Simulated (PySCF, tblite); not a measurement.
# C3H6: protonation, NMR shifts

Aim: compute the protonation, NMR shifts of C3H6 (`C=CC`).

Programs: tblite 0.8.0 and PySCF 2.14.0, with routines of our own; each step states its level. All values are computed. Atoms count from 0.

## 1. The starting structure

9 atoms, charge 0, multiplicity 1; geometry from: start built from the parent or by distance geometry.

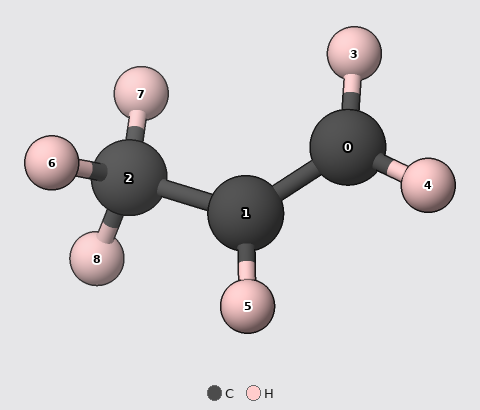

The starting geometry (carbon dark grey, hydrogen pink).

## 2. Geometry optimisation with GFN2-xTB

Job settings and geometry (Å):

```
{"job": {"kind": "relax", "xc": "GFN2-xTB", "basis": "xTB"}, "charge": 0, "multiplicity": 1}
C      1.338600     0.105900    -0.278400
C      0.269300    -0.125700     0.457500
C     -1.111300     0.008700     0.024300
H      1.288200     0.463700    -1.323800
H      2.309500    -0.034500     0.173600
H      0.417000    -0.473700     1.503300
H     -1.679900     0.836200     0.548700
H     -1.161600     0.154800    -1.075700
H     -1.642600    -0.923400     0.347300
```

Run with:

```sh
$ OMP_NUM_THREADS=1 python redox_run.py task.json out
```

The driver reads the jobs from task.json and runs them one after another.

What it wrote:

```text
step      E/eV     max force
  0    -256.79198    1.912
  1    -256.87630    0.541
  2    -256.89539    0.377
  3    -256.91204    0.344
  4    -256.91737    0.312
  5    -256.92257    0.209
  6    -256.92669    0.182
  7    -256.92855    0.105
  8    -256.92946    0.081
  9    -256.93037    0.119
 10    -256.93124    0.119
 11    -256.93196    0.070
 12    -256.93246    0.063
 13    -256.93288    0.073
 14    -256.93332    0.083
 15    -256.93366    0.050
 16    -256.93386    0.042
 17    -256.93402    0.041
 18    -256.93417    0.051
 19    -256.93430    0.035
 20    -256.93439    0.024
 21    -256.93445    0.021
 22    -256.93452    0.035
 23    -256.93461    0.038
 24    -256.93470    0.028
 25    -256.93478    0.031
 26    -256.93486    0.035
 27    -256.93501    0.052
 28    -256.93526    0.069
 29    -256.93558    0.066
 30    -256.93584    0.046
 31    -256.93603    0.036
 32    -256.93617    0.038
 33    -256.93629    0.041
 34    -256.93639    0.036
 35    -256.93647    0.028
 36    -256.93656    0.034
 37    -256.93669    0.041
 38    -256.93684    0.040
 39    -256.93695    0.028
 40    -256.93700    0.027
 41    -256.93704    0.025
 42    -256.93708    0.022
 43    -256.93711    0.017
 44    -256.93712    0.007
```

The steps of the relaxation: (not every step is listed)

| step | energy from step 0 (eV) | largest force (eV/Å) |
| --- | --- | --- |
| 0 | 0.0000 | 1.9120 |
| 1 | -0.0843 | 0.5414 |
| 2 | -0.1034 | 0.3765 |
| 3 | -0.1201 | 0.3440 |
| 4 | -0.1254 | 0.3117 |
| 5 | -0.1306 | 0.2095 |
| 6 | -0.1347 | 0.1823 |
| 7 | -0.1366 | 0.1047 |
| 8 | -0.1375 | 0.0807 |
| 11 | -0.1400 | 0.0705 |
| 14 | -0.1413 | 0.0830 |
| 17 | -0.1420 | 0.0406 |
| 20 | -0.1424 | 0.0244 |
| 23 | -0.1426 | 0.0383 |
| 26 | -0.1429 | 0.0354 |
| 29 | -0.1436 | 0.0665 |
| 32 | -0.1442 | 0.0375 |
| 35 | -0.1445 | 0.0280 |
| 38 | -0.1449 | 0.0399 |
| 39 | -0.1450 | 0.0281 |
| 40 | -0.1450 | 0.0269 |
| 41 | -0.1451 | 0.0252 |
| 42 | -0.1451 | 0.0221 |
| 43 | -0.1451 | 0.0171 |
| 44 | -0.1451 | 0.0075 |

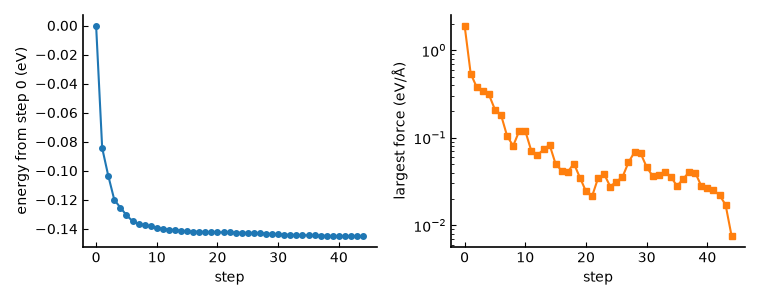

Energy and force, step by step.

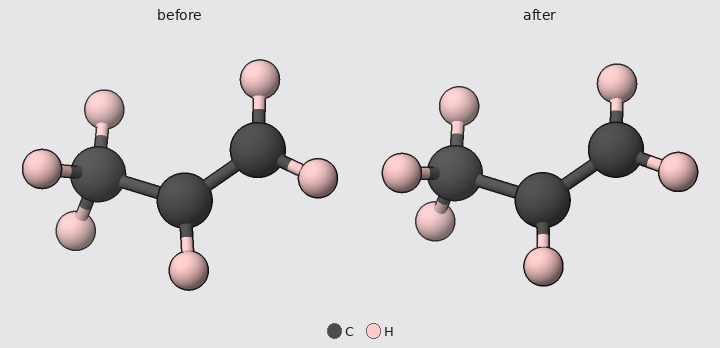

Before and after, at one scale.

Close pairs (by a distance rule), those that changed most:

| bond | before (Å) | after (Å) | change (Å) |
| --- | --- | --- | --- |
| C2–H6 | 1.133 | 1.090 | -0.043 |
| C1–C2 | 1.453 | 1.492 | +0.039 |
| C2–H8 | 1.120 | 1.090 | -0.030 |
| C1–H5 | 1.112 | 1.083 | -0.029 |
| C0–H3 | 1.106 | 1.078 | -0.028 |
| C2–H7 | 1.111 | 1.087 | -0.024 |
| C0–H4 | 1.080 | 1.077 | -0.003 |
| C0–C1 | 1.319 | 1.319 | +0.001 |

The final coordinates are the input of the step that follows.

## 3. Harmonic vibrations with GFN2-xTB

Job settings and geometry (Å):

```
{"job": {"kind": "ir", "xc": "GFN2-xTB", "basis": "xTB"}, "charge": 0, "multiplicity": 1}
C      1.343552     0.085291    -0.263969
C      0.284515    -0.109328     0.498289
C     -1.127830    -0.002966     0.029663
H      1.250139     0.341593    -1.306944
H      2.346885    -0.002176     0.116590
H      0.405439    -0.366621     1.543245
H     -1.656766     0.760125     0.600496
H     -1.171587     0.254598    -1.025771
H     -1.647223    -0.948530     0.185280
```

What it wrote:

```text
mode    cm-1     km/mol
  1     167.4      0.63
  2     425.1      0.72
  3     581.2      3.01
  4     893.5     15.90
  5     934.3      0.50
  6     977.8     12.55
  7    1015.5     15.86
  8    1050.0      0.30
  9    1170.2      4.88
 10    1290.9      2.51
 11    1396.3      1.17
 12    1420.6      7.64
 13    1478.1      4.62
 14    1486.2      5.50
 15    1726.8     17.87
 16    2997.3     31.62
 17    3011.8     28.83
 18    3038.5      3.31
 19    3052.9     69.03
 20    3097.3     28.38
 21    3124.9     60.70
ZPE 205.378  H(298)-E 218.799  G(298)-E 139.416 kJ/mol  S 266.25 J/(mol K)
```

Which atoms move in the most intense modes:

| cm⁻¹ | km/mol | atoms |
| --- | --- | --- |
| 894 | 15.9 | H4 52 %, C0 22 %, H3 13 % |
| 1016 | 15.9 | H5 36 %, H3 32 % |
| 1727 | 17.9 | C1 51 %, C0 40 % |
| 2997 | 31.6 | H8 47 %, H6 44 % |
| 3012 | 28.8 | H6 49 %, H8 46 % |
| 3053 | 69.0 | H5 72 %, H7 19 % |
| 3097 | 28.4 | H3 71 %, H4 24 % |
| 3125 | 60.7 | H4 68 %, H3 21 % |

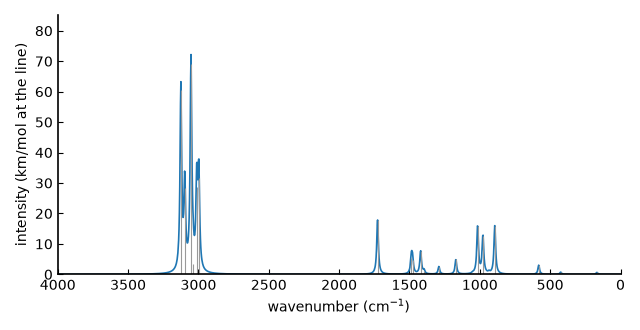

The infrared spectrum from these modes, unscaled. Lines are broadened to a width of 14 cm⁻¹ (Lorentzian).

## 4. Geometry optimisation at PBE0-D3(BJ)/def2-SVP

Settings changed since step 3:

```diff
@@ -1,2 +1,2 @@
-{"job": {"kind": "ir", "xc": "GFN2-xTB", "basis": "xTB"}, "charge": 0, "multiplicity": 1}
+{"job": {"xc": "PBE0", "basis": "def2-SVP", "d3": "d3bj", "grid": 1, "kind": "geom"}, "charge": 0, "multiplicity": 1}
 C      1.343552     0.085291    -0.263969
```

What it wrote:

```text
step   0  E = -117.67191536  max force = 0.015734
step   1  E = -117.67318542  max force = 0.002418
step   2  E = -117.67319635  max force = 0.000169
optimisation converged
```

Wall time 3.9 s (1 thread of Arm Neoverse V1, shared host).

The steps of the relaxation:

| step | energy from step 0 (eV) | largest force component (eV/Å) |
| --- | --- | --- |
| 0 | 0.0000 | 0.8091 |
| 1 | -0.0346 | 0.1243 |
| 2 | -0.0349 | 0.0087 |

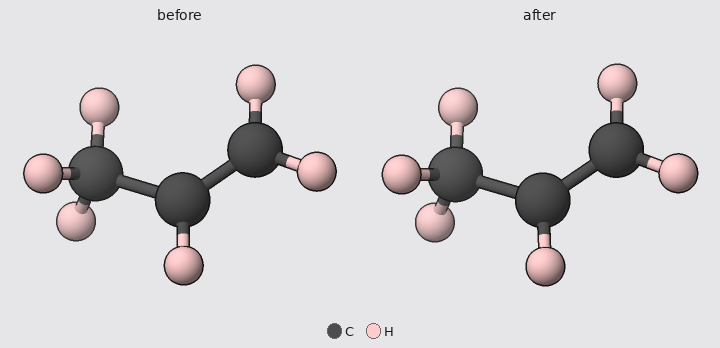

The geometry before (left) and after (right).

Close pairs (by a distance rule), those that changed most:

| bond | before (Å) | after (Å) | change (Å) |
| --- | --- | --- | --- |
| C0–H3 | 1.078 | 1.095 | +0.017 |
| C0–H4 | 1.077 | 1.093 | +0.017 |
| C1–H5 | 1.083 | 1.098 | +0.015 |
| C0–C1 | 1.319 | 1.334 | +0.015 |
| C2–H6 | 1.090 | 1.103 | +0.013 |
| C2–H8 | 1.090 | 1.103 | +0.013 |
| C2–H7 | 1.087 | 1.100 | +0.013 |
| C1–C2 | 1.492 | 1.493 | +0.001 |

The final coordinates are the input of the step that follows.

| at the end point | value |
| --- | --- |
| point group (found at 0.08 Å tolerance) | Cs |
| rotational constants (GHz, main isotopes) | 46.715, 9.278, 8.132 |
| dipole moment (D) | 0.42 |

## 5. Harmonic vibrations (C3H6): PBE0-D3(BJ)/def2-SVP

Job settings and geometry (Å):

```
{"job": {"xc": "PBE0", "basis": "def2-SVP", "d3": "d3bj", "grid": 2, "kind": "hessian"}, "charge": 0, "multiplicity": 1}
C      1.359450     0.089744    -0.267950
C      0.282224    -0.107817     0.493339
C     -1.133897    -0.006241     0.032615
H      1.269466     0.350766    -1.327903
H      2.370790    -0.001792     0.137199
H      0.428590    -0.367665     1.549922
H     -1.684220     0.758100     0.606771
H     -1.197152     0.254715    -1.034220
H     -1.670809    -0.957404     0.186478
```

What it wrote:

```text
coarse grid: 6984 points
cycle   1  E = -117.6313590845  dE =  6.235e-02  |g| = 2.847e-01  |ddm| = 2.794e+00
cycle   2  E = -117.6322092100  dE = -8.501e-04  |g| = 2.875e-01  |ddm| = 5.884e-01
cycle   3  E = -117.6551840141  dE = -2.297e-02  |g| = 1.170e-02  |ddm| = 2.915e-01
cycle   4  E = -117.6551848695  dE = -8.554e-07  |g| = 1.181e-02  |ddm| = 2.194e-02
cycle   5  E = -117.6552200864  dE = -3.522e-05  |g| = 3.143e-03  |ddm| = 1.273e-02
cycle   6  E = -117.6552225883  dE = -2.502e-06  |g| = 2.820e-04  |ddm| = 2.815e-03
final grid: 65856 points
cycle   7  E = -117.6731959591  dE = -1.307e-05  |g| = 5.458e-03  |ddm| = 1.620e-02
cycle   8  E = -117.6731951204  dE =  8.387e-07  |g| = 5.786e-03  |ddm| = 1.063e-02
cycle   9  E = -117.6732042426  dE = -9.122e-06  |g| = 5.590e-04  |ddm| = 5.609e-03
cycle  10  E = -117.6732043229  dE = -8.025e-08  |g| = 1.140e-04  |ddm| = 5.637e-04
cycle  11  E = -117.6732043262  dE = -3.362e-09  |g| = 1.864e-05  |ddm| = 1.185e-04
cycle  12  E = -117.6732043263  dE = -8.160e-11  |g| = 6.736e-06  |ddm| = 2.478e-05
converged SCF energy = -117.6732043263

mode    cm-1
  1     207.8
  2     423.5
  3     590.7
  4     932.5
  5     940.1
  6     945.5
  7    1026.5
  8    1059.3
  9    1184.1
 10    1309.9
 11    1381.7
 12    1426.0
 13    1449.0
 14    1461.6
 15    1748.4
 16    3043.3
 17    3120.4
 18    3148.5
 19    3155.2
 20    3167.9
 21    3257.7
ZPE 209.226  H(298)-E 222.449  G(298)-E 143.524 kJ/mol  S 264.72 J/(mol K)
```

Run time: 37 s. Hardware: 1 thread of Arm Neoverse V1, shared host; peak memory 1.1 GiB.

Zero-point energy 209.23 kJ/mol (xTB gave 205.38).

## 6. Single point (C3H6): M06-2X/def2-TZVP

Geometry: PBE0-D3(BJ)/def2-SVP.

Settings changed since step 5:

```diff
@@ -1,2 +1,2 @@
-{"job": {"xc": "PBE0", "basis": "def2-SVP", "d3": "d3bj", "grid": 2, "kind": "hessian"}, "charge": 0, "multiplicity": 1}
+{"job": {"kind": "sp", "xc": "M06-2X", "basis": "def2-TZVP", "grid": 3}, "charge": 0, "multiplicity": 1}
 C      1.359450     0.089744    -0.267950
```

What it wrote:

```text
coarse grid: 30376 points
cycle   1  E = -117.8653342505  dE =  2.007e-01  |g| = 2.528e-01  |ddm| = 1.940e+00
cycle   2  E = -117.8743971971  dE = -9.063e-03  |g| = 1.775e-01  |ddm| = 2.916e-01
cycle   3  E = -117.8824519414  dE = -8.055e-03  |g| = 2.609e-02  |ddm| = 1.364e-01
cycle   4  E = -117.8826075426  dE = -1.556e-04  |g| = 1.113e-02  |ddm| = 2.354e-02
cycle   5  E = -117.8826367259  dE = -2.918e-05  |g| = 2.641e-03  |ddm| = 7.859e-03
cycle   6  E = -117.8826385436  dE = -1.818e-06  |g| = 3.450e-04  |ddm| = 1.931e-03
final grid: 101208 points
cycle   7  E = -117.8833734579  dE = -3.987e-06  |g| = 7.959e-04  |ddm| = 9.367e-03
cycle   8  E = -117.8833735512  dE = -9.332e-08  |g| = 6.200e-04  |ddm| = 1.095e-03
cycle   9  E = -117.8833736378  dE = -8.653e-08  |g| = 7.010e-05  |ddm| = 3.625e-04
cycle  10  E = -117.8833736390  dE = -1.280e-09  |g| = 4.522e-05  |ddm| = 1.129e-04
converged SCF energy = -117.8833736390
```

It took 6 s on 1 thread of Arm Neoverse V1, shared host.

## 7. Geometry optimisation at PBE0-D3(BJ)/def2-SVP

This step treats C₃H₇+, `C[CH+]C`.

Job settings and geometry (Å):

```
{"job": {"xc": "PBE0", "basis": "def2-SVP", "d3": "d3bj", "grid": 1, "kind": "geom"}, "charge": 1, "multiplicity": 1}
C      1.343028     0.366035    -0.255707
C      0.186146     0.038778     0.506387
C     -1.134362    -0.090263    -0.009332
H      1.160204     0.518483    -1.317068
H      2.120500    -0.396620    -0.093560
H      0.320955    -0.126594     1.573953
H     -1.815947     0.564611     0.555361
H     -1.224596     0.083008    -1.079242
H     -1.542776    -1.074629     0.266346
H      1.840808     1.242556     0.187734
```

What it wrote:

```text
step   0  E = -117.97193637  max force = 0.009758
step   1  E = -117.97311247  max force = 0.001205
step   2  E = -117.97312755  max force = 0.000138
step   3  E = -117.97312925  max force = 0.000097
optimisation converged
```

Run time: 5.4 s. Hardware: 1 thread of Arm Neoverse V1, shared host.

Relaxation path:

| step | energy from step 0 (eV) | largest force component (eV/Å) |
| --- | --- | --- |
| 0 | 0.0000 | 0.5018 |
| 1 | -0.0320 | 0.0620 |
| 2 | -0.0324 | 0.0071 |
| 3 | -0.0325 | 0.0050 |

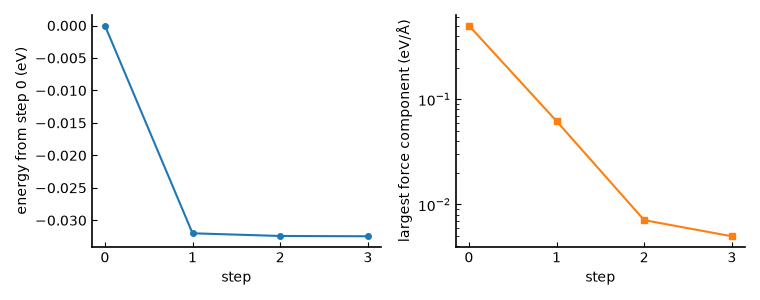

Energy and force, step by step.

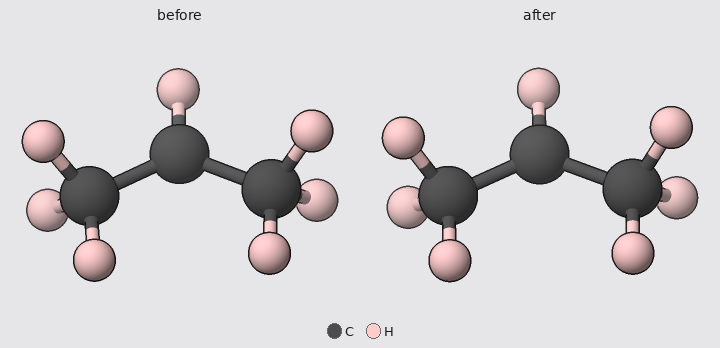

Before and after, at one scale.

Distances of close pairs at the start and the end, largest changes first:

| bond | before (Å) | after (Å) | change (Å) |
| --- | --- | --- | --- |
| C1–H5 | 1.089 | 1.103 | +0.014 |
| C2–H8 | 1.101 | 1.114 | +0.013 |
| C0–H9 | 1.101 | 1.114 | +0.013 |
| C2–H6 | 1.101 | 1.114 | +0.013 |
| C0–H4 | 1.101 | 1.114 | +0.013 |
| C0–C1 | 1.423 | 1.432 | +0.009 |
| C1–C2 | 1.424 | 1.432 | +0.009 |
| C2–H7 | 1.088 | 1.096 | +0.008 |

The next job starts from the end point, and lists it.

| at the end point | value |
| --- | --- |
| point group (found at 0.08 Å tolerance) | C2v |
| rotational constants (GHz, main isotopes) | 41.509, 8.471, 7.660 |

## 8. Harmonic vibrations (C₃H₇+): PBE0-D3(BJ)/def2-SVP

Job settings and geometry (Å):

```
{"job": {"xc": "PBE0", "basis": "def2-SVP", "d3": "d3bj", "grid": 2, "kind": "hessian"}, "charge": 1, "multiplicity": 1}
C      1.359767     0.360330    -0.268496
C      0.180334     0.042384     0.479302
C     -1.153695    -0.080263    -0.027392
H      1.220562     0.520692    -1.343420
H      2.121686    -0.423534    -0.055514
H      0.313556    -0.125365     1.561210
H     -1.811467     0.580652     0.581865
H     -1.279021     0.090111    -1.102475
H     -1.540819    -1.077104     0.285678
H      1.841953     1.235586     0.224780
```

What it wrote:

```text
coarse grid: 7600 points
cycle   1  E = -117.9318775464  dE =  3.669e-01  |g| = 3.010e-01  |ddm| = 2.854e+00
cycle   2  E = -117.9211190192  dE =  1.076e-02  |g| = 3.707e-01  |ddm| = 6.463e-01
cycle   3  E = -117.9559378933  dE = -3.482e-02  |g| = 2.594e-02  |ddm| = 3.122e-01
cycle   4  E = -117.9560877451  dE = -1.499e-04  |g| = 1.209e-02  |ddm| = 3.570e-02
cycle   5  E = -117.9561270854  dE = -3.934e-05  |g| = 1.376e-03  |ddm| = 1.187e-02
cycle   6  E = -117.9561276133  dE = -5.279e-07  |g| = 2.810e-04  |ddm| = 1.816e-03
final grid: 71232 points
cycle   7  E = -117.9731167925  dE = -1.437e-05  |g| = 5.148e-03  |ddm| = 1.535e-02
cycle   8  E = -117.9731170273  dE = -2.348e-07  |g| = 5.125e-03  |ddm| = 8.912e-03
cycle   9  E = -117.9731240757  dE = -7.048e-06  |g| = 2.275e-04  |ddm| = 4.434e-03
cycle  10  E = -117.9731240875  dE = -1.179e-08  |g| = 9.460e-05  |ddm| = 2.793e-04
cycle  11  E = -117.9731240897  dE = -2.236e-09  |g| = 1.630e-05  |ddm| = 8.973e-05
cycle  12  E = -117.9731240898  dE = -7.179e-11  |g| = 1.854e-06  |ddm| = 2.006e-05
converged SCF energy = -117.9731240898

mode    cm-1
  1    -135.5
  2      62.1
  3     422.5
  4     621.8
  5     840.7
  6     891.4
  7     892.1
  8    1113.2
  9    1179.1
 10    1207.9
 11    1244.4
 12    1297.5
 13    1347.2
 14    1351.8
 15    1396.8
 16    1444.8
 17    1570.1
 18    2973.8
 19    2988.6
 20    3020.3
 21    3020.6
 22    3156.2
 23    3216.8
 24    3219.5
ZPE 230.967  H(298)-E 246.694  G(298)-E 163.765 kJ/mol  S 278.14 J/(mol K)
```

Wall time 51 s (1 thread of Arm Neoverse V1, shared host); peak memory 1.2 GiB.

Zero-point energy 230.97 kJ/mol (xTB gave 223.89). The log holds an imaginary mode, so this geometry is no minimum and the value is not that of one.

## 9. Relaxing the molecule at PBE0-D3(BJ)/def2-SVP

This step treats C₃H₇+, `C[CH+]C`.

Job settings and geometry (Å):

```
{"job": {"xc": "PBE0", "basis": "def2-SVP", "d3": "d3bj", "grid": 1, "kind": "geom"}, "charge": 1, "multiplicity": 1}
C      1.363270     0.337733    -0.272357
C      0.180380     0.042392     0.479531
C     -1.157138    -0.057679    -0.023456
H      1.235121     0.427729    -1.359257
H      2.205825    -0.336063     0.028960
H      0.313556    -0.125357     1.561445
H     -1.877029     0.468973     0.654447
H     -1.293368     0.183068    -1.086147
H     -1.447319    -1.132014     0.182037
H      1.728402     1.314765     0.167014
```

What it wrote:

```text
step   0  E = -117.97293750  max force = 0.006480
step   1  E = -117.96943917  max force = 0.027801
step   2  E = -117.97292761  max force = 0.004978
step   3  E = -117.97284638  max force = 0.006750
step   4  E = -117.97312430  max force = 0.001795
step   5  E = -117.97314518  max force = 0.000233
step   6  E = -117.97314659  max force = 0.000168
optimisation converged
```

It took 9.8 s on 1 thread of Arm Neoverse V1, shared host.

Step by step: (the energy doesn't fall at every step)

| step | energy from step 0 (eV) | largest force component (eV/Å) |
| --- | --- | --- |
| 0 | 0.0000 | 0.3332 |
| 1 | 0.0952 | 1.4296 |
| 2 | 0.0003 | 0.2560 |
| 3 | 0.0025 | 0.3471 |
| 4 | -0.0051 | 0.0923 |
| 5 | -0.0057 | 0.0120 |
| 6 | -0.0057 | 0.0086 |

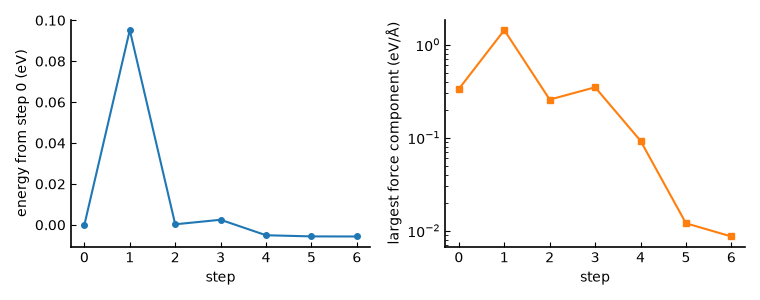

Energy and largest force along the relaxation.

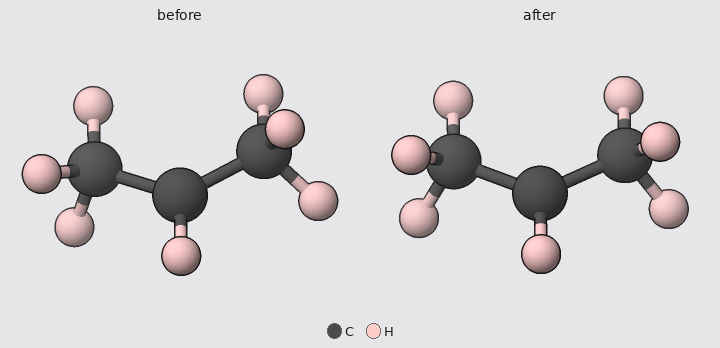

Before and after, at one scale.

Close pairs (by a distance rule), those that changed most:

| bond | before (Å) | after (Å) | change (Å) |
| --- | --- | --- | --- |
| C2–H8 | 1.132 | 1.115 | -0.017 |
| C0–H9 | 1.132 | 1.115 | -0.016 |
| C0–H4 | 1.120 | 1.113 | -0.007 |
| C2–H6 | 1.120 | 1.113 | -0.007 |
| C0–H3 | 1.098 | 1.096 | -0.002 |
| C2–H7 | 1.098 | 1.096 | -0.002 |
| C1–C2 | 1.432 | 1.432 | -0.000 |
| C0–C1 | 1.432 | 1.432 | -0.000 |

The end geometry stands in the next job.

| at the end point | value |
| --- | --- |
| point group (found at 0.08 Å tolerance) | C2 |
| rotational constants (GHz, main isotopes) | 41.507, 8.472, 7.662 |

(Continued in part 2 of 2.)
